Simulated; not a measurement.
## Dielectric function and optical constants of MgHg2P2 (model structure)

Aim: the dielectric function of MgHg2P2 (model structure), and the optical constants that follow from it. The cell was made here by substitution or stacking, whether or not such a phase is known. It was built so: All Ca replaced by Mg and Cd replaced by Hg in the P-3m1 structure of CaCd2P2.

Calculated with an electronic-structure code; DFT, PBE, plane-wave PAW, default files, scalar-relativistic, independent-particle optical response without local fields.

### Step 1. Set-up

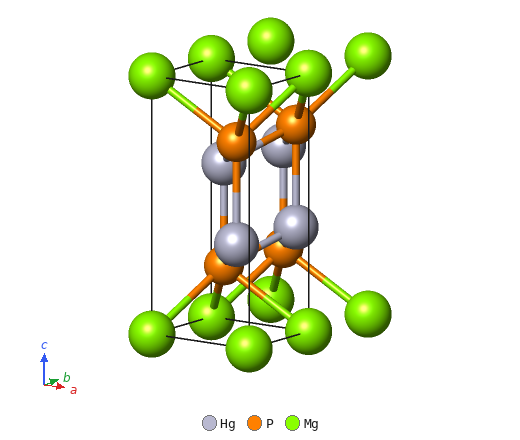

Start, viewed slightly off an axis; mercury light grey, phosphorus orange, magnesium green. 1×2×1 cells are drawn. Bonds to atoms that aren't drawn are left out. Some periodic images of atoms are drawn too.

### Step 2. Relaxation

Spectra hang on bond lengths, so the cell is first brought to its minimum.

This step: DFT, PBE, plane-wave PAW, default files, scalar-relativistic, relaxation.

File input.yaml:

```yaml
crystal:
  lattice:
    - [3.94203142, 0.0, 0.0]
    - [-1.97101571, 3.41389935, 0.0]
    - [0.0, 0.0, 6.48034204]
  atoms:
    - { symbol: Hg, position: [0.66666667, 0.33333333, 0.3631] }
    - { symbol: Hg, position: [0.33333333, 0.66666667, 0.6369] }
    - { symbol: P, position: [0.66666667, 0.33333333, 0.7595] }
    - { symbol: P, position: [0.33333333, 0.66666667, 0.2405] }
    - { symbol: Mg, position: [0.0, 0.0, 0.0] }
kpoints:
  mp_grid: { grid: [7, 7, 4] }
scf:
  occupations: { method: fermi_dirac, width: 0.05 }
hamiltonian:
  xc: pbe
  pseudopotentials: { kind: paw }
output:
  forces: true
  stress: true
relax:
  f_tol: 0.02
  max_steps: 50
  cell: {}
```

The run is started by

```sh
$ dft run input.yaml --threads 4 --pin off --max-ram 8192MiB --backend cpu --events-out ev --progress --plain --runs-dir out
```

Numbers of over 12 decimals in the logs are rounded to 6 here.

Output:

```text
Engine: dft, x86_64-unknown-linux-gnu
Pseudopotentials: kind: paw
Pseudopotential: Hg, paw, valence charge 20, recommended cutoff 420 eV (normal), Hg.paw
Pseudopotential: P, paw, valence charge 5, recommended cutoff 420 eV (normal), P.paw
Pseudopotential: Mg, paw, valence charge 10, recommended cutoff 420 eV (normal), Mg.paw
Functional definition: PBE
  parameter kappa = 0.804
  parameter beta = 0.066725
  exchange = pbe_x(kappa = kappa, mu = beta*pi^2/3)
  correlation = pbe_c(beta = beta)
Crystal: 5 atoms, lattice volume = 87.210 Å³
Basis set: ecut = 420 eV, 1737 PW (Γ), exchange–correlation on 54×54×90 points (8 copies of the dense FFT grid, shifted against one another)
Bands: 36, of which v1, the nominal top of the filled ones, is band 30 counted from 1 (29 counted from 0)
Symmetry: 12 space group operations
Space group: P-3m1 (ITA 164), of the structure as read, at distance tolerance 4.4e-5 Å
k-points: 28 of 196
Non-local potential: Hg, projectors of the file, l = 0: 3, l = 1: 2, l = 2: 2, l = 3: 1
Non-local potential: P, projectors of the file, l = 0: 2, l = 1: 2, l = 2: 2
Non-local potential: Mg, projectors of the file, l = 0: 3, l = 1: 2, l = 2: 1
PAW form: soft (Blöchl's): semilocal exchange-correlation on the pseudo side does not see the compensation charge
PAW one-centre angular grid: Hg, 590 points (default); XC on 64 Gauss nodes
PAW one-centre angular grid: P, 110 points (default); XC on 64 Gauss nodes
PAW one-centre angular grid: Mg, 110 points (default); XC on 64 Gauss nodes
Initial density: superposition of atomic densities (neutral atoms: chi_scale 0, normalization atom), corrected by the library's trained network
Initial wavefunctions: pseudopotential atomic-orbital guess
Functional: x = pbe(κ = 0.804, μ = 0.219515), c = pbe(β = 0.066725)
SCF iter   1: F=—  HF=-31059.934979 eV  |F-HF|=—  |Δ(HF+E_count)|=         —  Δρ=2.71e-3  dr2=1.54e-2  ethr=1.77e-3  ⟨swp⟩=7.0  Hψ=4332  notcnv=0
preconditioner: auto → Kerker (q_TF=auto, 2.563 Å⁻¹)  [metal: Δε(μ)=0.093 eV  Ē_g=10.705 eV  σ=0.050 eV  W_gap=0.41  n_scr=22 (ndim 8)  ℏωp=23.9 eV  f_vac=0.005  D(μ)=0.65/eV (n_scr^D=2)]
SCF iter   2: F=—  HF=-31059.933917 eV  |F-HF|=—  |Δ(HF+E_count)|=   1.06e-3  Δρ=1.54e-3  dr2=5.84e-3  ethr=2.57e-5  ⟨swp⟩=2.0  Hψ=1707  notcnv=0  defer=6
SCF iter   3: F=—  HF=-31059.932750 eV  |F-HF|=—  |Δ(HF+E_count)|=   1.17e-3  Δρ=4.38e-4  dr2=5.07e-4  ethr=9.74e-6  ⟨swp⟩=2.0  Hψ=1157  notcnv=0  defer=6
SCF iter   4: F=—  HF=-31059.932667 eV  |F-HF|=—  |Δ(HF+E_count)|=   8.31e-5  Δρ=1.94e-4  dr2=6.57e-5  ethr=8.45e-7  ⟨swp⟩=2.1  Hψ=1418  notcnv=0  defer=6
SCF iter   5: F=—  HF=-31059.932671 eV  |F-HF|=—  |Δ(HF+E_count)|=   4.70e-6  Δρ=6.47e-5  dr2=6.53e-6  ethr=1.10e-7  ⟨swp⟩=2.1  Hψ=1283  notcnv=0  defer=6
SCF iter   6: F=—  HF=-31059.932673 eV  |F-HF|=—  |Δ(HF+E_count)|=   1.95e-6  Δρ=2.36e-5  dr2=1.25e-6  ethr=1.09e-8  ⟨swp⟩=2.0  Hψ=1392  notcnv=0  defer=6
SCF iter   7: F=-31059.932674 eV  HF=-31059.932674 eV  |F-HF|=4.73e-8  |Δ(HF+E_count)|=   1.54e-7  Δρ=8.47e-6  dr2=9.59e-8  ethr=1.67e-10  ⟨swp⟩=3.1  Hψ=4143  notcnv=0
SCF 1 converged in 7 iterations: F = -31059.932674 eV  dr2 = 9.59e-8
  greatest PAW one-centre occupation: 1.000 electrons in one spin orbital (limit 2), on the Hg atom at site 1 (counted from 0), in its partial waves of l = 0
relax step   1: F+E_penalty+E_count = -31059.93267354 eV  Δ(F+E_penalty+E_count) = +0.000e0 eV  max|allowed force component| = 3.071e0 eV/Å  Δτ_max = 0.0000 Å  P = +27.894 GPa  Ω = 87.210 Å³  (7 SCF iters, dr2 threshold 1.00e-7 eV, accepted)
Crystal: 5 atoms, lattice volume = 99.830 Å³
Basis set: ecut = 420 eV, 1943 PW (Γ), exchange–correlation on 54×54×90 points (8 copies of the dense FFT grid, shifted against one another)
Initial density: handed on by an earlier stage of this run
Initial wavefunctions: those handed on with the density
iter 1 solved again at ethr=1.39e-3 eV; its pass at ethr=3.10e-3 eV (dr2=8.36e-1 eV) is discarded
SCF iter   1: F=—  HF=-31061.812071 eV  |F-HF|=—  |Δ(HF+E_count)|=         —  Δρ=1.52e-2  dr2=8.50e-1  ethr=1.39e-3  ⟨swp⟩=1.0  Hψ=5658  notcnv=0
preconditioner: auto → LDOS  [metal: Δε(μ)=0.064 eV  Ē_g=9.981 eV  σ=0.050 eV  W_gap=0.31  n_scr=22 (ndim 8)  ℏωp=22.3 eV  f_vac=0.021  D(μ)=1.14/eV (n_scr^D=2)  β→1.0]
SCF iter   2: F=—  HF=-31061.834289 eV  |F-HF|=—  |Δ(HF+E_count)|=   2.22e-2  Δρ=1.49e-2  dr2=9.99e-1  ethr=1.39e-3  ⟨swp⟩=4.0  Hψ=2002  notcnv=0
SCF iter   3: F=—  HF=-31061.621263 eV  |F-HF|=—  |Δ(HF+E_count)|=   2.13e-1  Δρ=2.38e-3  dr2=8.64e-3  ethr=1.39e-3  ⟨swp⟩=3.0  Hψ=1772  notcnv=0  defer=26
SCF iter   4: F=—  HF=-31061.619704 eV  |F-HF|=—  |Δ(HF+E_count)|=   1.56e-3  Δρ=5.20e-4  dr2=2.52e-4  ethr=1.44e-5  ⟨swp⟩=2.0  Hψ=1497  notcnv=0  defer=26
SCF iter   5: F=—  HF=-31061.619692 eV  |F-HF|=—  |Δ(HF+E_count)|=   1.23e-5  Δρ=1.90e-4  dr2=2.06e-5  ethr=4.21e-7  ⟨swp⟩=2.1  Hψ=1653  notcnv=0  defer=26
SCF iter   6: F=—  HF=-31061.619695 eV  |F-HF|=—  |Δ(HF+E_count)|=   2.91e-6  Δρ=2.27e-5  dr2=5.19e-7  ethr=3.44e-8  ⟨swp⟩=2.0  Hψ=1733  notcnv=0  defer=26
SCF iter   7: F=-31061.619695 eV  HF=-31061.619695 eV  |F-HF|=1.31e-9  |Δ(HF+E_count)|=   2.64e-7  Δρ=6.37e-6  dr2=5.07e-8  ethr=8.33e-10  ⟨swp⟩=4.9  Hψ=3372  notcnv=0
SCF 2 converged in 7 iterations: F = -31061.619695 eV  dr2 = 5.07e-8
relax step   2: F+E_penalty+E_count = -31061.61969481 eV  Δ(F+E_penalty+E_count) = -1.687e0 eV  max|allowed force component| = 7.273e-1 eV/Å  Δτ_max = 0.1176 Å  P = +6.609 GPa  Ω = 99.830 Å³  energy of the carried Pulay correction = -3.572e-3 eV  (7 SCF iters, dr2 threshold 5.00e-7 eV, accepted)
Crystal: 5 atoms, lattice volume = 105.490 Å³
Basis set: ecut = 420 eV, 2045 PW (Γ), exchange–correlation on 54×54×90 points (8 copies of the dense FFT grid, shifted against one another)
iter 1 solved again at ethr=1.31e-4 eV; its pass at ethr=3.10e-3 eV (dr2=7.85e-2 eV) is discarded
SCF iter   1: F=—  HF=-31061.813506 eV  |F-HF|=—  |Δ(HF+E_count)|=         —  Δρ=5.31e-3  dr2=8.06e-2  ethr=1.31e-4  ⟨swp⟩=2.0  Hψ=5109  notcnv=0
preconditioner: auto → LDOS  [metal: Δε(μ)=0.057 eV  Ē_g=9.493 eV  σ=0.050 eV  W_gap=0.28  n_scr=22 (ndim 8)  ℏωp=21.7 eV  f_vac=0.018  D(μ)=1.04/eV (n_scr^D=2)  β→1.0]
SCF iter   2: F=—  HF=-31061.810540 eV  |F-HF|=—  |Δ(HF+E_count)|=   2.97e-3  Δρ=4.23e-3  dr2=8.02e-2  ethr=1.31e-4  ⟨swp⟩=3.2  Hψ=1922  notcnv=0
SCF iter   3: F=—  HF=-31061.795216 eV  |F-HF|=—  |Δ(HF+E_count)|=   1.53e-2  Δρ=9.81e-4  dr2=4.09e-3  ethr=1.31e-4  ⟨swp⟩=3.1  Hψ=1539  notcnv=0  defer=26
SCF iter   4: F=—  HF=-31061.794368 eV  |F-HF|=—  |Δ(HF+E_count)|=   8.48e-4  Δρ=2.47e-4  dr2=3.31e-5  ethr=6.82e-6  ⟨swp⟩=2.2  Hψ=1441  notcnv=0  defer=26
SCF iter   5: F=—  HF=-31061.794424 eV  |F-HF|=—  |Δ(HF+E_count)|=   5.65e-5  Δρ=7.47e-5  dr2=3.53e-6  ethr=5.51e-8  ⟨swp⟩=2.7  Hψ=1535  notcnv=0  defer=26
SCF iter   6: F=-31061.794425 eV  HF=-31061.794425 eV  |F-HF|=4.98e-8  |Δ(HF+E_count)|=   5.95e-7  Δρ=1.07e-5  dr2=9.52e-8  ethr=8.33e-10  ⟨swp⟩=5.0  Hψ=3663  notcnv=0
SCF 3 converged in 6 iterations: F = -31061.794425 eV  dr2 = 9.52e-8
relax step   3: F+E_penalty+E_count = -31061.79442497 eV  Δ(F+E_penalty+E_count) = -1.747e-1 eV  max|allowed force component| = 3.550e-1 eV/Å  Δτ_max = 0.0437 Å  P = +1.702 GPa  Ω = 105.490 Å³  energy of the carried Pulay correction = -5.024e-3 eV  (6 SCF iters, dr2 threshold 5.00e-7 eV, accepted)
[...]
relax step   4: F+E_penalty+E_count = -31061.82556719 eV  Δ(F+E_penalty+E_count) = -3.114e-2 eV  max|allowed force component| = 6.103e-2 eV/Å  Δτ_max = 0.0483 Å  P = +0.216 GPa  Ω = 106.905 Å³  energy of the carried Pulay correction = -5.374e-3 eV  (6 SCF iters, dr2 threshold 5.00e-7 eV, accepted)
[...]
relax step   5: F+E_penalty+E_count = -31061.82644462 eV  Δ(F+E_penalty+E_count) = -8.774e-4 eV  max|allowed force component| = 1.589e-3 eV/Å  Δτ_max = 0.0112 Å  P = -0.001 GPa  Ω = 107.114 Å³  energy of the carried Pulay correction = -5.425e-3 eV  (5 SCF iters, dr2 threshold 2.33e-7 eV, accepted)
[...]
relax step   6: F+E_penalty+E_count = -31061.83525083 eV  Δ(F+E_penalty+E_count) = -8.806e-3 eV  max|allowed force component| = 9.487e-4 eV/Å  Δτ_max = 0.0000 Å  P = +0.121 GPa  Ω = 107.114 Å³  stress off target by 1.22e-1 GPa  SCF on the basis re-selected at this cell (its energy is not comparable with the rows above)  (7 SCF iters)
[...]
relax step   7: F+E_penalty+E_count = -31061.83528862 eV  Δ(F+E_penalty+E_count) = -3.779e-5 eV  max|allowed force component| = 2.516e-3 eV/Å  Δτ_max = 0.0008 Å  P = +0.002 GPa  Ω = 107.336 Å³  energy of the carried Pulay correction = -4.407e-5 eV  (5 SCF iters, dr2 threshold 3.74e-8 eV, accepted)
iter 1 solved again at ethr=7.30e-8 eV; its pass at ethr=3.10e-3 eV (dr2=4.38e-5 eV) is discarded
SCF iter   1: F=—  HF=-31061.835263 eV  |F-HF|=—  |Δ(HF+E_count)|=         —  Δρ=6.97e-5  dr2=1.17e-7  ethr=7.30e-8  ⟨swp⟩=4.0  Hψ=6956  notcnv=0
preconditioner: auto → LDOS  [metal: Δε(μ)=0.080 eV  Ē_g=9.251 eV  σ=0.050 eV  W_gap=0.35  n_scr=22 (ndim 8)  ℏωp=21.5 eV  f_vac=0.019  D(μ)=1.12/eV (n_scr^D=2)  β→1.0]
SCF iter   2: F=—  HF=-31061.835330 eV  |F-HF|=—  |Δ(HF+E_count)|=   6.71e-5  Δρ=2.43e-6  dr2=8.14e-9  ethr=1.95e-10  ⟨swp⟩=3.7  Hψ=2177  notcnv=0
SCF iter   3: F=—  HF=-31061.835330 eV  |F-HF|=—  |Δ(HF+E_count)|=   1.01e-9  Δρ=1.84e-6  dr2=5.07e-9  ethr=1.36e-11  ⟨swp⟩=2.1  Hψ=1781  notcnv=0
SCF iter   4: F=—  HF=-31061.835330 eV  |F-HF|=—  |Δ(HF+E_count)|=  9.17e-10  Δρ=7.93e-7  dr2=7.93e-10  ethr=8.45e-12  ⟨swp⟩=2.8  Hψ=1425  notcnv=0
SCF iter   5: F=—  HF=-31061.835330 eV  |F-HF|=—  |Δ(HF+E_count)|=  2.07e-10  Δρ=1.59e-7  dr2=6.60e-11  ethr=1.32e-12  ⟨swp⟩=2.0  Hψ=1458  notcnv=0
SCF iter   6: F=-31061.835330 eV  HF=-31061.835330 eV  |F-HF|=7.28e-12  |Δ(HF+E_count)|=  1.09e-11  Δρ=2.98e-8  dr2=1.27e-12  ethr=1.00e-12  ⟨swp⟩=4.8  Hψ=3291  notcnv=0
SCF 8 converged in 6 iterations: F = -31061.835330 eV  dr2 = 1.27e-12
relax step   8: F+E_penalty+E_count = -31061.83533013 eV  Δ(F+E_penalty+E_count) = -4.151e-5 eV  max|allowed force component| = 2.514e-3 eV/Å  Δτ_max = 0.0000 Å  P = +0.002 GPa  Ω = 107.336 Å³  stress off target by 9.35e-3 GPa  SCF on the basis re-selected at this cell (its energy is not comparable with the rows above)  (6 SCF iters)
basis re-selected at this cell: Δ(F+E_penalty+E_count) = -4.151e-5 eV, ΔP = -0.000 GPa vs the last step (what re-selecting the basis moved, of the pressure what is left beyond the Pulay correction that the steps carried, after the strain that the cell walked since its last selection, with what the two solves' SCF thresholds leave and, on support functions, any second-order correction that the steps lacked; it is no m [...]
SCF converged after 6 iterations
Free energy (F): -31061.835330 eV
Harris-Foulkes:  -31061.835330 eV  (|F-HF|=7.28e-12)
Internal energy: -31061.826141 eV  (E = F + TS)
E sigma→0 (E₀):  -31061.830735 eV
Entropy (-TS):   -0.009189 eV (-1.838 meV/atom)
Fermi energy:    10.222365 eV
--- Per-component energies (eV) ---
  E_band       = -1236.809517
  E_kinetic    = 1419.775923
  E_local      = -8150.902991  (includes V_loc(G=0)·N_el)
  E_nonlocal   = 307.320094
  E_hartree    = 3396.855904
  E_xc         = -591.775688
  E_vxc        = -682.333467  (∫ρ·V_xc dr)
  E_paw        = -21319.225152  (= ΣΔE_a)
  E_vpaw       = -924.382841  (= ΣTr[D̂ρ^β])
  E_aug_tail   = 0.001856  (compensation charges beyond the density's cutoff)
  E_ewald      = -6123.876086
  E_smearing   = -0.009189  (= −TS)
  E_closure    = 0.000000  (closes the sum)
  Σ components = -31061.835330   (vs F -31061.835330, Δ=0.00e0)
--- Forces (eV/Å), atoms counted from 1 ---
  atom   1  Hg    -0.00000000    -0.00000000    -0.00251429
  atom   2  Hg     0.00000000     0.00000000     0.00251429
  atom   3  P     -0.00000000     0.00000000    -0.00066871
  atom   4  P     -0.00000000    -0.00000000     0.00066871
  atom   5  Mg     0.00000000     0.00000000     0.00000000
  max |Σ_I F_I| component: 2.08e-17 eV/Å
--- Stress (GPa, compression-positive) ---
        0.006999      -0.000000       0.000000
       -0.000000       0.006999       0.000000
        0.000000       0.000000      -0.009345
  P = ⅓ Tr σ = 0.0016 GPa (0.016 kbar)
--- Relaxed structure (6 steps of the walk, 6 accepted, 2 SCFs on fresh bases) ---
  F+E_penalty+E_count = -31061.83533013 eV   max|allowed force component| = 2.514e-3 eV/Å   (the final SCF, on the basis selected at the relaxed cell)
  cell:  # Å, volume = 107.3360 Å³
    - [4.208047, 0.0, 0.0]
    - [-2.104024, 3.644276, 0]
    - [0.0, 0, 6.999283]
  atoms:
    - { symbol: Hg, position: [0.666667, 0.333333, 0.357148] }
    - { symbol: Hg, position: [0.333333, 0.666667, 0.642852] }
    - { symbol: P, position: [0.666667, 0.333333, 0.791324] }
    - { symbol: P, position: [0.333333, 0.666667, 0.208676] }
    - { symbol: Mg, position: [0, 0, 0] }
```

It took 8.5 s on 4 threads of Intel Xeon Platinum 8488C (Sapphire Rapids), shared host; peak memory 0.54 GiB.

Step by step:

```csv
step,energy less that of the first step (eV),largest force component (eV/Å),pressure (GPa),volume (Å³)
1,0.0000,3.0712,27.89,87.21
2,-1.6870,0.7273,6.61,99.83
3,-1.8618,0.3550,1.70,105.49
4,-1.8929,0.0610,0.22,106.91
5,-1.8938,0.0016,0.00,107.11
6*,-1.9026,0.0009,0.12,107.11
7,-1.9026,0.0025,0.00,107.34
8*,-1.9027,0.0025,0.00,107.34
```

Relaxation steps marked * repeat the geometry before them on a plane-wave basis chosen anew for their cell, so energy and pressure can jump there.

The run keeps the 12 symmetry operations that it works with, so distortions that break them were not tested.

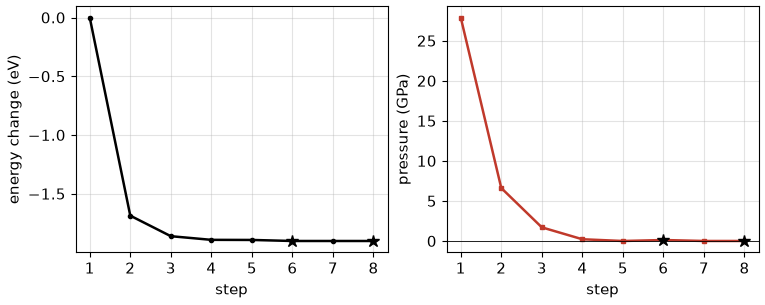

Energy and pressure along the relaxation. Stars mark steps on a basis chosen anew.

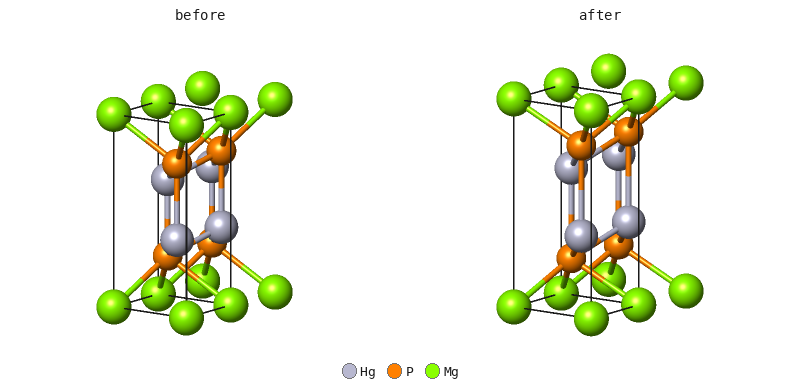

Before and after, at one scale. Bonds to atoms that aren't drawn are left out.

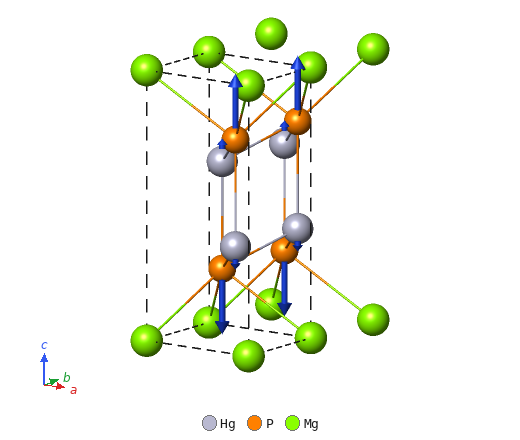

Displacements in the relaxation, exaggerated, measured against the changing cell; the longest in the cell stands for 0.22 Å. Bonds to atoms that aren't drawn are left out. 1×2×1 cells are drawn. Some periodic images of atoms are drawn too.

```csv
"conventional cell, symmetrised",before,after,change
a (Å),3.942,4.208,+6.7 %
b (Å),3.942,4.208,+6.7 %
c (Å),6.480,6.999,+8.0 %
volume (Å³/atom),17.44,21.47,+23.1 %
```

The atoms that moved most (Å, as changes of fractional coordinates times the final cell):

```csv
atom,dx,dy,dz,length
P3,0.000,0.000,0.223,0.223
P4,0.000,0.000,-0.223,0.223
Hg2,0.000,0.000,0.042,0.042
Hg1,0.000,0.000,-0.042,0.042
```

The relaxation ends with a largest force component of 0.0025 eV/Å and a pressure of 0.00 GPa.

(Part 1 of 2 ends here.)

[Logs are printed without paths, hosts, clocks, repeated set-up lines and the standing remarks that a program may print on its own settings, such as how far it seeks lower states.]

[Hosts, paths, dates, database ids (printed as entryN), source tags and the programs' standing remarks are cut or masked in the printed files.]
